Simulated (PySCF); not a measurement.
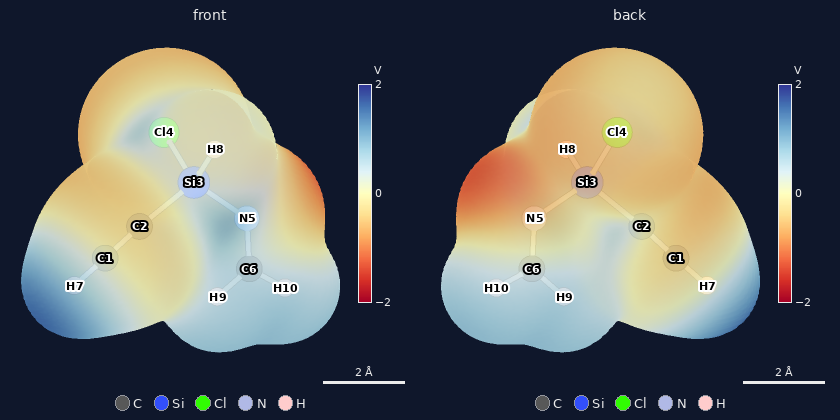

The picture shows: C3H4ClNSi. The electrostatic potential painted on the density surface at 0.001 e/bohr³, seen from the front and from behind; the colour scale runs from red (negative) to blue (positive).

Geometry: PBE0-D3(BJ)/def2-SVP.

Level of theory: PySCF, PBE0/pcSseg-1, SCF density, gas phase, non-relativistic.

Input

```
{"job": {"kind": "nmr", "xc": "PBE0", "basis": "pcSseg-1"}, "charge": 0, "multiplicity": 1}
C     -2.097517    -1.194427     0.124646
C     -1.378549    -0.212151     0.145992
Si    -0.203974     1.192888     0.188116
Cl    -0.443086     2.282192    -1.541338
N      1.453271     0.660840     0.250175
C      1.834314    -0.542559     0.289308
H     -2.749532    -2.050167     0.101024
H     -0.470488     2.072253     1.348531
H      1.150288    -1.417597     0.280586
H      2.913329    -0.779923     0.334198
```

Run with:

```sh
OMP_NUM_THREADS=1 python probes_run.py task.json out
```

Question: Where is the surface potential most negative and most positive?

Answer: The most negative region (about −1.3 V, or −30 kcal/mol for a unit charge) lies over N5, the most positive (about +1.6 V, or +37 kcal/mol for a unit charge) over H7. N5 is a likely acceptor of a hydrogen bond.

Cost: the PBE0/pcSseg-1 NMR shielding run behind this (10 atoms in its input) needed 25 s (wall time) on one thread of Intel Xeon Platinum 8259CL, with a peak memory of 0.7 GiB. The host was shared with other jobs.
